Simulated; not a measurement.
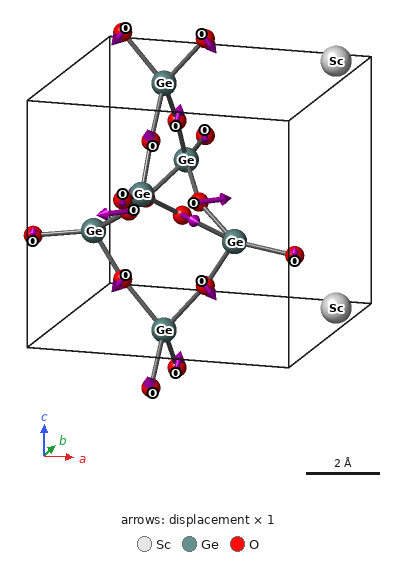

This is a relaxation of crystalline ScGe₅O₁₀ (a generated structure, set up in P-4m2) (coarse preliminary run). The starting structure is drawn; purple arrows show the displacements (the part carried along by the change of the cell is left out), at their true length.

A ball-and-stick model of the cell of the calculation (origin shifted), seen slightly off an axis.

Level of theory: DFT PBE, scalar-relativistic, plane waves, PAW.

Input
```yaml
crystal:
  lattice:
    - [7.61592135, 0.0, 0.0]
    - [0.0, 7.61592135, 0.0]
    - [0.0, 0.0, 7.07277241]
  atoms:
    - { symbol: Sc, position: [0.5, 0.5, 0.0] }
    - { symbol: Ge, position: [0.0, 0.26963234, 0.61936938] }
    - { symbol: Ge, position: [0.26963234, 0.0, 0.38063062] }
    - { symbol: Ge, position: [0.73036766, 0.0, 0.38063062] }
    - { symbol: Ge, position: [0.0, 0.73036766, 0.61936938] }
    - { symbol: Ge, position: [0.0, 0.0, 0.0] }
    - { symbol: O, position: [0.10232012, 0.10232012, 0.5] }
    - { symbol: O, position: [0.89767988, 0.10232012, 0.5] }
    - { symbol: O, position: [0.0, 0.5, 0.65734903] }
    - { symbol: O, position: [0.0, 0.15790921, 0.80693404] }
    - { symbol: O, position: [0.5, 0.0, 0.34265097] }
    - { symbol: O, position: [0.10232012, 0.89767988, 0.5] }
    - { symbol: O, position: [0.15790921, 0.0, 0.19306596] }
    - { symbol: O, position: [0.89767988, 0.89767988, 0.5] }
    - { symbol: O, position: [0.84209079, 0.0, 0.19306596] }
    - { symbol: O, position: [0.0, 0.84209079, 0.80693404] }
basis:
  ecutwfc: 420
kpoints:
  mp_grid: { grid: [2, 2, 4] }
hamiltonian:
  xc: pbe
scf:
  occupations: { method: gaussian, width: 0.1 }
  lower_state_search: "off"
output:
  forces: true
  stress: true
  eigenvalues: true
relax:
  adjacent_minimum: "off"
  f_tol: 0.04
  max_steps: 70
  cell: { stress_tol: 0.4 }
```

Launched with:
```bash
dft run input.yaml --threads 1 --pin off --max-ram 2560MiB --backend cpu --events-out ev --progress --plain --runs-dir out
```

**Describe the change and its energy.**

The energy falls by 1814 meV per atom in 10 accepted moves (11 points after the start). The largest force component goes from 9.6 to 0.00085 eV/Å. Pressure: 25.39 GPa at the start and −0.16 GPa at the end. At 1 point the geometry stayed and the basis and grid were re-selected for the new cell (energy shift of 2.2 meV per atom at most each time). The largest moves relative to the cell, 1.02 Å, are those of O7, O8, O12 and O14. O7 goes along [1 1 0]. Largest moves by element: O 1.02 Å, Ge 0.01 Å. Sc stays in place. Cell: a = b 7.616 → 7.464 Å (−2.0 %), c 7.073 → 6.917 Å (−2.2 %). Volume −6.1 %. Some distances before and after: O12–O14 1.559 → 2.970 Å, Ge2–O10 1.576 → 1.771 Å, Ge2–O7 1.716 → 1.775 Å, Ge6–O10 1.820 → 1.771 Å. Bond angles that change, for instance: O7–Ge3–O11 144.0° → 107.1°, O10–Ge6–O16 82.7° → 116.7°, Ge2–O10–Ge6 171.3° → 137.7°. The space group stays P-4m2 (No. 115).

Limits of the set-up: the k-point mesh may be coarse for a cell with partly filled bands; an odd number of electrons was run without spin polarisation, which fails if the electron would localise.

The PBE cell relaxation behind this (16 atoms in its input) took 8.3 min on one thread of Arm Neoverse V1, with a peak memory of 0.7 GiB. The host was shared with other jobs. The program was a development build.
